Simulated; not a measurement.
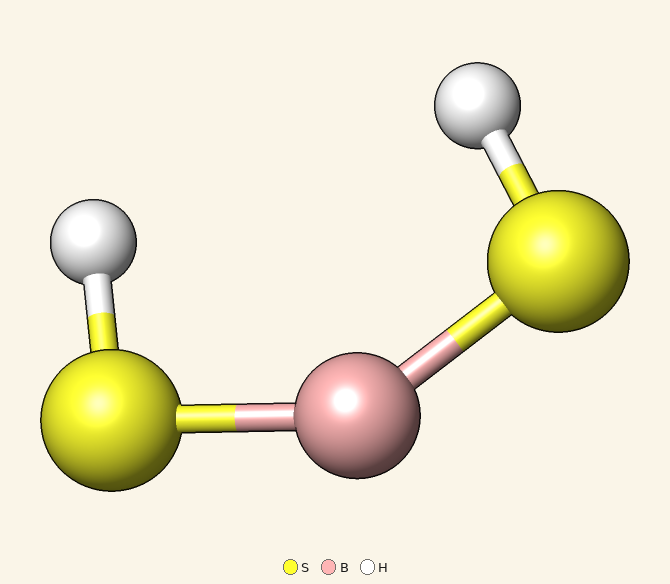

State: neutral, doublet. The computed structure is the end point of a PBE0-D4/def2-TZVP optimisation.

Draw it as a skeletal formula.

SMILES: S[B]S

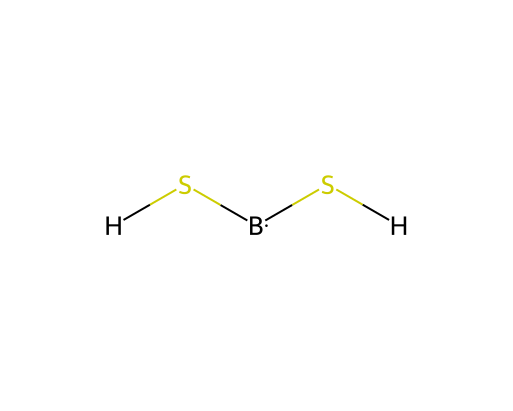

Run time: the PBE0-D4/def2-TZVP relaxation behind this (5 atoms in its input) took 11 s of wall time on 2 threads of AMD EPYC 7R13. The host was shared, so the time is rough. The program was a development build.
